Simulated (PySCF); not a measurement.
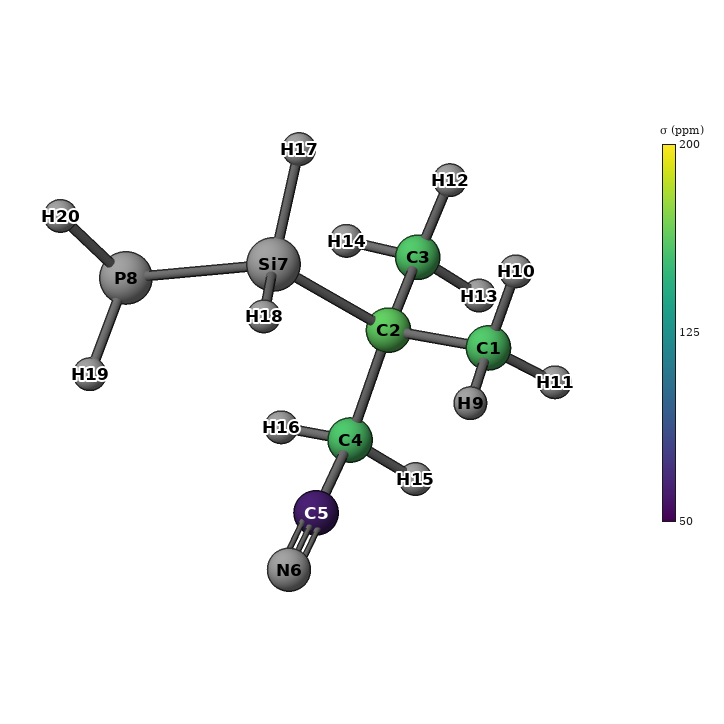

Atoms are coloured by their isotropic NMR shieldings (C only, the others grey). The geometry was computed by an optimisation with GFN2-xTB. No frequency run is at hand to confirm it as a minimum. Properties computed with GIAO PBE0/pcSseg-1 NMR shielding, non-relativistic, gas phase (PySCF 2.14.0).

> Which C atom is the most shielded (lowest chemical shift)?

C2 (163.4 ppm).

> Which C atom is the least shielded (highest chemical shift)?

C5 (63.0 ppm).

> How wide is the range of C shifts?

100.4 ppm.

List the isotropic NMR shieldings of the C atoms.

```
atom  σ (ppm)
  C1    159.5
  C2    163.4
  C3    159.5
  C4    158.2
  C5     63.0
```

The geometry is semi-empirical. Around P, Si such bond lengths and angles can be off by a tenth of an ångström or more and by several degrees, and values that hang on the shape move with them.

Timing: the PBE0/pcSseg-1 NMR shielding run behind this (20 atoms in its input) took 71 s of wall time on one thread of Arm Neoverse N1, with a peak memory of 0.97 GiB. The host was shared, so the time is rough.
